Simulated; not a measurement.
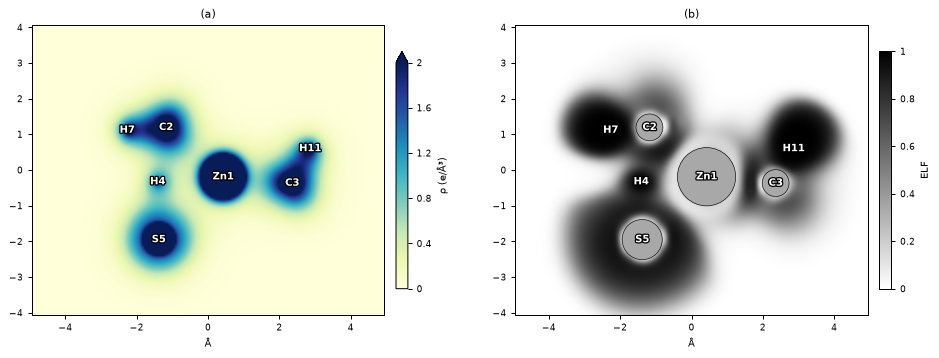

Figure 1: C2H8SZn. (a) electron density; (b) ELF on the plane of atoms C2, Zn1 and S5. Grey discs cover the atomic cores in the ELF map.

A transition-state structure; geometry: PBE0-D4/def2-TZVP.

Method: RKS PBE0-D4/def2-TZVPP.

```yaml
atoms:
  - { symbol: Zn, position_ang: [-0.2202, -0.2768, -0.0470] }
  - { symbol: C, position_ang: [0.9080, 1.1950, 0.9697] }
  - { symbol: C, position_ang: [-0.4626, -2.1899, -0.2983] }
  - { symbol: H, position_ang: [-0.2188, 1.5634, -0.0151] }
  - { symbol: S, position_ang: [-1.4316, 1.6750, -1.0864] }
  - { symbol: H, position_ang: [1.9160, 0.9444, 0.6262] }
  - { symbol: H, position_ang: [0.8675, 2.2867, 1.0441] }
  - { symbol: H, position_ang: [0.7720, 0.8177, 1.9884] }
  - { symbol: H, position_ang: [-1.4796, -2.4704, -0.0152] }
  - { symbol: H, position_ang: [-0.3262, -2.4465, -1.3513] }
  - { symbol: H, position_ang: [0.2392, -2.7761, 0.2970] }
  - { symbol: H, position_ang: [-0.5636, 1.6777, -2.1122] }
```

Q: Interpret the plot.

A: Atoms in the plane: Zn, C, H and S. C–Zn (1.94 Å): the density is about 0.76 e/Å³ at the midpoint; the ELF peaks at about 0.90 in the valence shell of C, 0.7 Å from its nucleus, and is about 0.40 at the midpoint. Zn–S (2.52 Å): ρ at the midpoint is about 0.37 e/Å³, with its minimum of 0.33 e/Å³ about 1.1 Å from Zn; the ELF peaks at about 0.85 in the valence shell of S, 0.9 Å from its nucleus, and is about 0.45 at the midpoint. C–H (1.09 Å): ρ is about 1.9 e/Å³ halfway; the ELF climbs to about 1 towards the hydrogen, as it does in any bond to H; an ordinary covalent bond to hydrogen. C–Zn (2.11 Å): ρ at the midpoint is about 0.52 e/Å³; the ELF peaks at about 0.85 in the valence shell of C, 0.7 Å from its nucleus, and is about 0.35 at the midpoint. The ELF also peaks beside S5, away from the bonds: lone-pair regions.

The PBE0-D4/def2-TZVPP run behind this (12 atoms in its input) needed 2.5 s of wall time on 8 threads of Arm Neoverse V2. Launch command: `dft run in.yaml --threads 8 --pin off --events-out ev --progress --plain --max-ram 19148MiB`. The host was shared, and the program was a development build.
